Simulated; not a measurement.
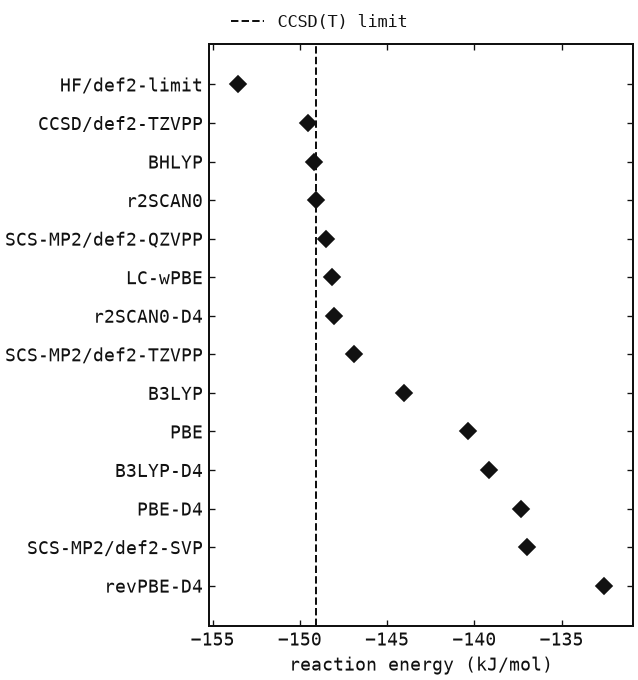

Electronic reaction energy of CH₄AlBrOS (O[CH2][Al]([SH])[Br]) + H₂ ([H][H]) → CH₄AlBrS ([CH3][Al]([SH])[Br]) + H₂O (O) (SMILES in brackets) at several levels (functionals in def2-TZVPP unless a basis is named), isolated molecules at PBE0-D4 triple-zeta geometries, minima by their frequencies, no zero-point or thermal terms. The line is frozen-core CCSD(T) at the basis limit (MP2 extrapolated from triple and quadruple zeta, plus CCSD(T) less MP2 in a smaller set). No dispersion term is added to BHLYP, r2SCAN0, LC-wPBE, B3LYP and PBE. The distance of CCSD/def2-TZVPP, SCS-MP2/def2-QZVPP, SCS-MP2/def2-TZVPP and SCS-MP2/def2-SVP to the limit includes basis error.

Question: Which level comes closest to the line (CCSD(T) limit), and which misses most?

Answer: Closest r2SCAN0 (−149.1 kJ/mol), against −149.1 kJ/mol; farthest revPBE-D4 (−132.6 kJ/mol).

Question: Give the values.

Answer:
```
             level  kJ/mol  less CCSD(T) limit
     HF/def2-limit  −153.5                −4.5
   CCSD/def2-TZVPP  −149.6                −0.5
             BHLYP  −149.2                −0.1
           r2SCAN0  −149.1                 0.0
SCS-MP2/def2-QZVPP  −148.5                 0.6
           LC-wPBE  −148.2                 0.9
        r2SCAN0-D4  −148.0                 1.0
SCS-MP2/def2-TZVPP  −146.9                 2.2
             B3LYP  −144.1                 5.0
               PBE  −140.4                 8.7
          B3LYP-D4  −139.2                 9.9
            PBE-D4  −137.3                11.8
  SCS-MP2/def2-SVP  −137.0                12.1
         revPBE-D4  −132.6                16.5
     CCSD(T) limit  −149.1                 0.0
```

Caveats: no scalar relativity up to krypton; outer-core shells are correlated without core-valence functions, which makes the correlated values less sure; one conformer of each flexible molecule.
